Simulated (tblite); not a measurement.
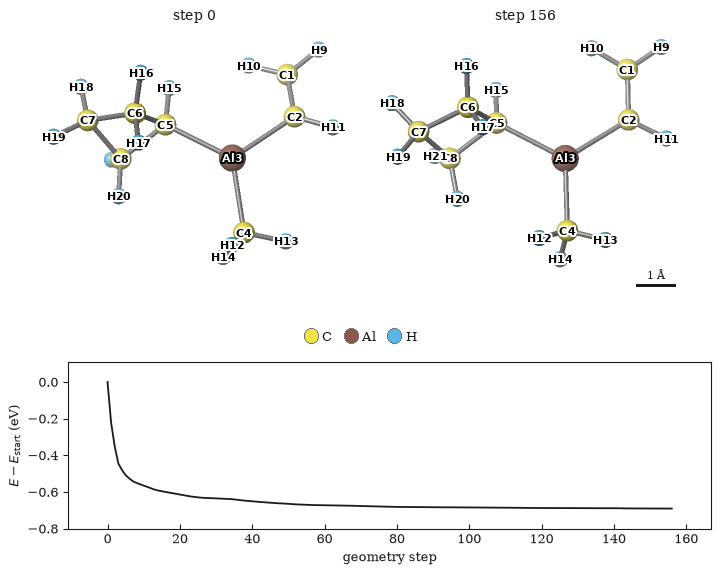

First and last geometry of a relaxation of C7H13Al, with the history of the run. A ball-and-stick model, seen at a tilt.

Computed with tblite, GFN2-xTB geometry optimisation, gas phase. 

Q: Read the history and describe the run.

A: It converged. H18 moves most after the best rigid fit: 0.82 Å. Largest moves by element: H 0.82 Å, C 0.35 Å, Al 0.26 Å. Near-neighbour distances that change, for instance: Al3–C5 1.955 → 2.015 Å, C5–C8 1.509 → 1.555 Å, C7–H18 1.120 → 1.090 Å, C5–C6 1.529 → 1.557 Å. Bond angles that change, for instance: H16–C6–H17 116.4° → 108.5°, C8–C5–H15 115.8° → 108.7°, C4–Al3–C5 125.9° → 118.9°. Among other motions, torsion angles change about C2–Al3 by about 30°, Al3–C4 by about 25°. The energy falls by 0.690 eV in 156 geometry steps.

```csv
step,"E − E(0), eV"
0,0.0000
1,-0.2228
2,-0.3531
3,-0.4451
4,-0.4799
5,-0.5077
6,-0.5255
7,-0.5408
8,-0.5502
9,-0.5575
10,-0.5641
18,-0.6066
25,-0.6289
33,-0.6370
41,-0.6522
48,-0.6618
56,-0.6706
64,-0.6732
71,-0.6765
79,-0.6809
87,-0.6822
95,-0.6835
102,-0.6840
110,-0.6852
118,-0.6869
125,-0.6874
133,-0.6878
141,-0.6888
148,-0.6898
156,-0.6901
```

Run time: the GFN2-xTB geometry optimisation behind this (21 atoms in its input) needed 1.4 s (wall time) on one thread of Arm Neoverse V1, with a peak memory of 0.18 GiB. The host was shared with other jobs, which can slow a run.
